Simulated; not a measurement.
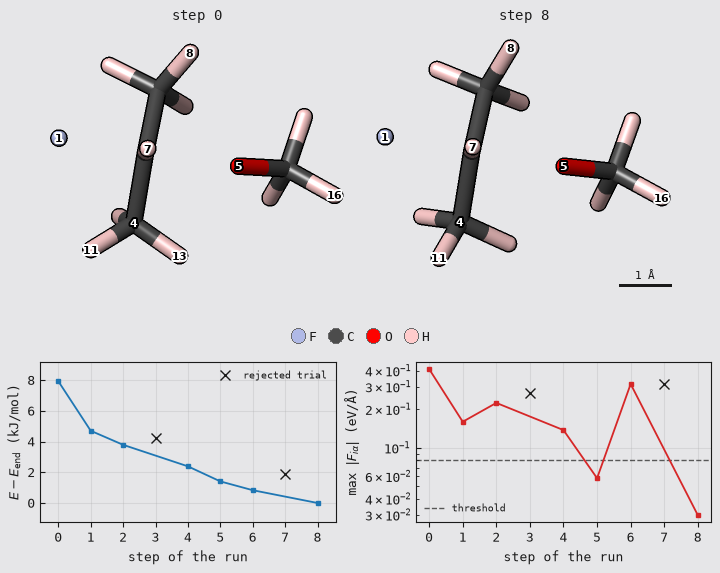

First and last geometry of a constrained relaxation of C$_{4}$H$_{10}$FO (charge −1), with the history of the run. The picture is a stick view, seen face on.

The reaction that was planned forms C2–O5 and breaks F1–C2 (atoms numbered from 1 in input order).

The calculation used an electronic-structure code, RKS PBE0-D4/def2-SVPD. Settings: held fixed: the distance between atoms 2 (C) and 5 (O), the distance between atoms 1 (F) and 2 (C), counting from 1; force threshold 0.08 eV/Å; at most 120 steps.

**Read the history and describe the run.**

It converged. An H atom moves most after the best rigid fit: 0.56 Å. Largest moves by element: H 0.56 Å, C 0.08 Å, F 0.04 Å, O 0.04 Å. Some distances before and after: C–H 1.115 → 1.127 Å, C–H 1.088 → 1.100 Å, C–C 1.523 → 1.514 Å, C–H 1.077 → 1.083 Å. Among other motions, groups turn about C–C by about 30°. The energy falls by 7.93 kJ/mol in 6 accepted moves (8 points after the start). The largest force component left free by the constraints goes from 0.41 to 0.03 eV/Å. The line search rejected the trial steps at points 3, 7 of the run, counted from 0. The forces were under the threshold at step 5 (counted from 0), but the run went on from there.

Timing: the PBE0-D4/def2-SVPD run behind this (16 atoms in its input) took 64 s of wall time on 2 threads (processor not recorded). Launch command: `dft run in.yaml --threads 2 --pin off --events-out ev --progress --plain --max-ram 20480MiB --backend cpu`. The program was a development build.
